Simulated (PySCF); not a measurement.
## Geometry relaxation, with input and output: C$_{2}$H$_{9}$NSi$_{2}$

The run: geometry relaxation of C$_{2}$H$_{9}$NSi$_{2}$. Method and program: PBE0-D3(BJ)/def2-SVP geometry optimisation, gas phase (PySCF 2.14.0).

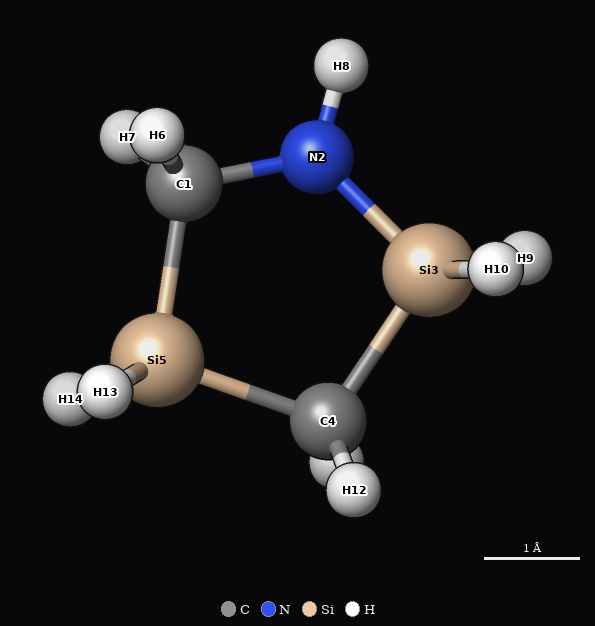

Fig. 1: The input geometry (ball-and-stick view, seen at a tilt; atoms are numbered from 1 in the order of the input).

### Input file
```
{"job": {"xc": "PBE0", "basis": "def2-SVP", "d3": "d3bj", "grid": 1, "shake": 0.01, "kind": "geom"}, "charge": 0, "multiplicity": 1}
C     -1.447160    -0.200800    -0.266130
N     -0.857210     1.129060    -0.172820
Si     0.720790     1.339350     0.412820
C      1.466230    -0.390830     0.049390
Si    -0.087190    -1.505600    -0.221230
H     -2.191320    -0.323380     0.541750
H     -2.031290    -0.233820    -1.201740
H     -1.499280     1.897880    -0.174640
H      1.360160     2.429060    -0.327670
H      0.852460     1.631400     1.872980
H      2.046210    -0.374130    -0.829850
H      2.074740    -0.750860     0.864320
H     -0.354950    -2.404220     0.902810
H     -0.059340    -2.258200    -1.457740
```

The first line tells a small driver script what to run in PySCF; the rest is the geometry in Å.

Run on 1 CPU thread, shared host.

Launched with:
```bash
OMP_NUM_THREADS=1 python <driver script> task.json out
```

### What the program printed
```
step   0  E = -714.70464417  max force = 0.039402
step   1  E = -714.71219685  max force = 0.006239
step   2  E = -714.71241856  max force = 0.001271
step   3  E = -714.71243988  max force = 0.000422
step   4  E = -714.71244835  max force = 0.000588
step   5  E = -714.71246123  max force = 0.000691
step   6  E = -714.71247554  max force = 0.000893
step   7  E = -714.71249203  max force = 0.000678
step   8  E = -714.71250453  max force = 0.000246
optimisation converged
```

### Trajectory as extended XYZ (Å, eV, eV/Å), 9 frames, from step=0 to step=8
```
14
Properties=species:S:1:pos:R:3:forces:R:3 step=0 energy=-19448.10396
C    -1.4472   -0.2008   -0.2661   -0.9722   1.0952  -0.1242
N    -0.8572    1.1291   -0.1728   -0.1382  -0.5187  -0.1906
Si    0.7208    1.3394    0.4128    0.9067  -0.9160   0.2197
C     1.4662   -0.3908    0.0494   -2.0261   0.1564   1.0032
Si   -0.0872   -1.5056   -0.2212    0.6919   1.2297   0.5460
H    -2.1913   -0.3234    0.5417   -0.0004  -0.4198   0.0788
H    -2.0313   -0.2338   -1.2017   -0.0308  -0.3620  -0.0989
H    -1.4993    1.8979   -0.1746   -0.5035   0.3315  -0.1044
H     1.3602    2.4291   -0.3277    0.3809   0.5002  -0.2021
H     0.8525    1.6314    1.8730    0.0423   0.0593   0.1696
H     2.0462   -0.3741   -0.8298    1.0431   0.0607  -1.5275
H     2.0747   -0.7509    0.8643    0.4738  -0.2515   0.5620
H    -0.3549   -2.4042    0.9028    0.0332  -0.4568   0.4310
H    -0.0593   -2.2582   -1.4577    0.0994  -0.5082  -0.7626
14
Properties=species:S:1:pos:R:3:forces:R:3 step=1 energy=-19448.30948
C    -1.0452   -0.2745   -0.2599    0.0716   0.0130   0.0588
N    -0.3865    1.0185   -0.1951   -0.1404   0.1480  -0.0769
Si    1.2423    1.1704    0.3786    0.1489  -0.0054   0.1248
C     1.9061   -0.5631    0.0316    0.1240   0.0223  -0.2985
Si    0.3357   -1.6027   -0.1934    0.1343  -0.0521  -0.1224
H    -1.7605   -0.4418    0.5674   -0.0266  -0.0169   0.0686
H    -1.6263   -0.3824   -1.1918   -0.0079  -0.0352  -0.0769
H    -1.0092    1.8204   -0.2546    0.0967  -0.1006  -0.0047
H     1.9626    2.2809   -0.3277   -0.0593  -0.0587  -0.0355
H     1.3724    1.4767    1.8471   -0.0051  -0.0303  -0.0112
H     2.5059   -0.5655   -0.9071   -0.2420   0.0038   0.3208
H     2.5517   -0.9413    0.8403   -0.0472   0.0231  -0.0253
H     0.1316   -2.5507    0.9469   -0.0235   0.0311  -0.0018
H     0.3770   -2.4117   -1.4578   -0.0233   0.0579   0.0803
14
Properties=species:S:1:pos:R:3:forces:R:3 step=2 energy=-19448.31551
C    -1.0402   -0.2745   -0.2574   -0.0299   0.0285   0.0279
N    -0.3855    1.0216   -0.1979   -0.0178  -0.0146  -0.0347
Si    1.2427    1.1680    0.3835    0.0482   0.0320   0.0654
C     1.9022   -0.5607    0.0301    0.0424  -0.0008  -0.0552
Si    0.3404   -1.6011   -0.1961    0.0283  -0.0224  -0.0307
H    -1.7541   -0.4438    0.5736    0.0053  -0.0023   0.0017
H    -1.6202   -0.3898   -1.1918    0.0023  -0.0069  -0.0015
H    -1.0048    1.8220   -0.2616    0.0030  -0.0085  -0.0117
H     1.9570    2.2723   -0.3320   -0.0128  -0.0071  -0.0224
H     1.3745    1.4698    1.8517   -0.0037  -0.0185  -0.0016
H     2.4927   -0.5603   -0.9021   -0.0436   0.0096   0.0482
H     2.5475   -0.9394    0.8368   -0.0053  -0.0010   0.0025
H     0.1313   -2.5453    0.9451   -0.0117   0.0053   0.0065
H     0.3740   -2.4055   -1.4574   -0.0048   0.0066   0.0056
14
Properties=species:S:1:pos:R:3:forces:R:3 step=3 energy=-19448.31609
C    -1.0400   -0.2743   -0.2551   -0.0149   0.0069   0.0128
N    -0.3839    1.0208   -0.1997    0.0028  -0.0120  -0.0158
Si    1.2438    1.1681    0.3867    0.0047   0.0125   0.0192
C     1.9027   -0.5596    0.0293   -0.0014  -0.0101   0.0185
Si    0.3415   -1.6010   -0.1974    0.0029  -0.0008  -0.0008
H    -1.7525   -0.4430    0.5774    0.0066   0.0000   0.0001
H    -1.6205   -0.3921   -1.1891   -0.0015   0.0012   0.0057
H    -1.0027    1.8208   -0.2676   -0.0043   0.0103  -0.0105
H     1.9548    2.2711   -0.3336   -0.0047   0.0013  -0.0045
H     1.3749    1.4659    1.8553   -0.0022  -0.0086  -0.0002
H     2.4898   -0.5560   -0.9021    0.0082   0.0065  -0.0217
H     2.5484   -0.9396    0.8348    0.0018  -0.0054   0.0005
H     0.1299   -2.5441    0.9445   -0.0009  -0.0001   0.0016
H     0.3713   -2.4037   -1.4589    0.0029  -0.0017  -0.0051
14
Properties=species:S:1:pos:R:3:forces:R:3 step=4 energy=-19448.31632
C    -1.0400   -0.2737   -0.2524   -0.0064  -0.0029   0.0006
N    -0.3830    1.0211   -0.2025    0.0143  -0.0084  -0.0041
Si    1.2437    1.1676    0.3887   -0.0108   0.0035  -0.0078
C     1.9034   -0.5597    0.0280   -0.0085  -0.0039   0.0302
Si    0.3421   -1.6008   -0.1983   -0.0104   0.0059   0.0067
H    -1.7500   -0.4410    0.5823    0.0047   0.0004   0.0032
H    -1.6226   -0.3933   -1.1847   -0.0056   0.0017   0.0067
H    -1.0009    1.8216   -0.2743    0.0000   0.0055  -0.0081
H     1.9530    2.2710   -0.3324    0.0007   0.0050   0.0064
H     1.3728    1.4614    1.8580   -0.0007  -0.0035   0.0021
H     2.4888   -0.5529   -0.9041    0.0137   0.0033  -0.0260
H     2.5497   -0.9416    0.8322    0.0037  -0.0027  -0.0032
H     0.1310   -2.5436    0.9441    0.0019  -0.0022  -0.0018
H     0.3697   -2.4026   -1.4603    0.0035  -0.0016  -0.0048
14
Properties=species:S:1:pos:R:3:forces:R:3 step=5 energy=-19448.31668
C    -1.0405   -0.2727   -0.2465    0.0088  -0.0150  -0.0125
N    -0.3805    1.0208   -0.2091    0.0172   0.0026   0.0061
Si    1.2434    1.1664    0.3918   -0.0232  -0.0132  -0.0356
C     1.9046   -0.5595    0.0248   -0.0120   0.0043   0.0256
Si    0.3425   -1.6002   -0.1998   -0.0162   0.0111   0.0126
H    -1.7440   -0.4362    0.5943    0.0027   0.0021   0.0072
H    -1.6300   -0.3958   -1.1740   -0.0088   0.0029   0.0071
H    -0.9962    1.8225   -0.2893    0.0037   0.0002  -0.0038
H     1.9508    2.2728   -0.3262    0.0055   0.0081   0.0185
H     1.3671    1.4514    1.8629    0.0006   0.0037   0.0040
H     2.4870   -0.5466   -0.9096    0.0077  -0.0046  -0.0139
H     2.5528   -0.9456    0.8256    0.0067   0.0021  -0.0070
H     0.1347   -2.5436    0.9429    0.0038  -0.0052  -0.0060
H     0.3660   -2.4004   -1.4631    0.0035   0.0008  -0.0023
14
Properties=species:S:1:pos:R:3:forces:R:3 step=6 energy=-19448.31706
C    -1.0408   -0.2716   -0.2385    0.0150  -0.0191  -0.0195
N    -0.3772    1.0206   -0.2189    0.0169   0.0105   0.0095
Si    1.2424    1.1644    0.3944   -0.0228  -0.0199  -0.0459
C     1.9059   -0.5594    0.0198   -0.0097   0.0128   0.0128
Si    0.3427   -1.5995   -0.2019   -0.0150   0.0095   0.0142
H    -1.7339   -0.4289    0.6120    0.0007   0.0030   0.0094
H    -1.6417   -0.3990   -1.1578   -0.0102   0.0012   0.0058
H    -0.9898    1.8236   -0.3096    0.0053  -0.0067   0.0019
H     1.9491    2.2771   -0.3144    0.0085   0.0082   0.0228
H     1.3578    1.4379    1.8684    0.0009   0.0073   0.0044
H     2.4840   -0.5398   -0.9178   -0.0023  -0.0119   0.0016
H     2.5575   -0.9500    0.8157    0.0082   0.0077  -0.0077
H     0.1409   -2.5451    0.9401    0.0022  -0.0070  -0.0089
H     0.3610   -2.3969   -1.4672    0.0025   0.0043  -0.0004
14
Properties=species:S:1:pos:R:3:forces:R:3 step=7 energy=-19448.31751
C    -1.0409   -0.2705   -0.2281    0.0135  -0.0145  -0.0170
N    -0.3731    1.0198   -0.2315    0.0084   0.0141   0.0036
Si    1.2410    1.1620    0.3961   -0.0111  -0.0176  -0.0349
C     1.9073   -0.5589    0.0131   -0.0043   0.0150  -0.0025
Si    0.3427   -1.5987   -0.2046   -0.0053   0.0032   0.0119
H    -1.7193   -0.4195    0.6359   -0.0001   0.0038   0.0083
H    -1.6582   -0.4033   -1.1353   -0.0075  -0.0014   0.0033
H    -0.9824    1.8240   -0.3337    0.0028  -0.0094   0.0083
H     1.9483    2.2841   -0.2966    0.0074   0.0043   0.0168
H     1.3450    1.4213    1.8737   -0.0001   0.0068   0.0029
H     2.4792   -0.5333   -0.9287   -0.0111  -0.0160   0.0135
H     2.5642   -0.9534    0.8025    0.0070   0.0113  -0.0048
H     0.1489   -2.5492    0.9347   -0.0011  -0.0074  -0.0092
H     0.3549   -2.3912   -1.4732    0.0016   0.0078  -0.0001
14
Properties=species:S:1:pos:R:3:forces:R:3 step=8 energy=-19448.31785
C    -1.0406   -0.2705   -0.2211    0.0051  -0.0041  -0.0047
N    -0.3710    1.0191   -0.2391    0.0003   0.0093  -0.0086
Si    1.2400    1.1607    0.3953    0.0021  -0.0060  -0.0086
C     1.9078   -0.5582    0.0089    0.0010   0.0093  -0.0093
Si    0.3429   -1.5984   -0.2064    0.0027  -0.0031   0.0067
H    -1.7084   -0.4140    0.6523    0.0005   0.0028   0.0043
H    -1.6698   -0.4063   -1.1195   -0.0030  -0.0037   0.0008
H    -0.9794    1.8234   -0.3457   -0.0013  -0.0064   0.0109
H     1.9489    2.2896   -0.2843    0.0030  -0.0008   0.0039
H     1.3365    1.4123    1.8752   -0.0006   0.0026   0.0006
H     2.4752   -0.5317   -0.9356   -0.0106  -0.0123   0.0127
H     2.5693   -0.9528    0.7943    0.0030   0.0096  -0.0001
H     0.1537   -2.5548    0.9286   -0.0034  -0.0055  -0.0068
H     0.3523   -2.3852   -1.4785    0.0011   0.0083  -0.0017
```

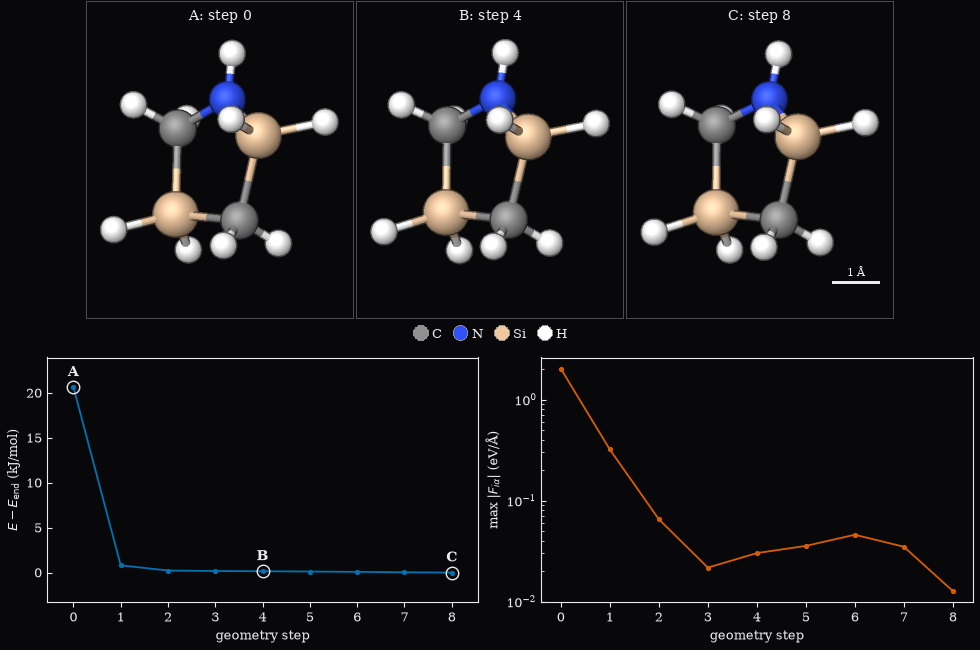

Fig. 2: Frames of the relaxation (ball-and-stick view, seen at a tilt) above the curves, on which the letters mark them (steps are counted from 0).

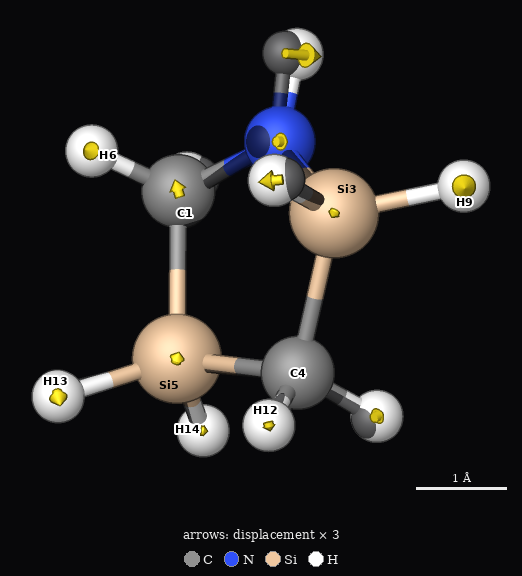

Fig. 3: Start (faint) and end (solid) with the displacements as yellow arrows, magnified 3 times (ball-and-stick view, seen at a tilt). The two geometries are laid on each other by the best rigid fit. H8 moves most after the best rigid fit: 0.19 Å. Largest moves by element: H 0.19 Å, C 0.07 Å, N 0.07 Å, Si 0.05 Å. Among the contacts that change: C4–H11 1.053 → 1.102 Å, Si5–H14 1.448 → 1.496 Å, N2–Si3 1.696 → 1.737 Å, C4–Si5 1.931 → 1.891 Å. Among the angles that change: N2–C1–H6 109.1° → 113.7°, N2–C1–H7 107.2° → 111.2°, N2–C1–Si5 109.7° → 106.4°. The energy falls by 20.6 kJ/mol in 8 geometry steps. Largest force component: 2 eV/Å at the start, 0.013 eV/Å at the end. (Atoms are counted from 1 in the order of the input.)

### Results in brief

```tsv
quantity	value
outcome	converged
total energy	−714.712505 hartree
dipole moment	0.69 D
point group	C1
wall time	35 s
peak memory	0.5 GiB
```

Hardware: one thread of Intel Xeon 6975P-C. The machine was shared with other jobs.
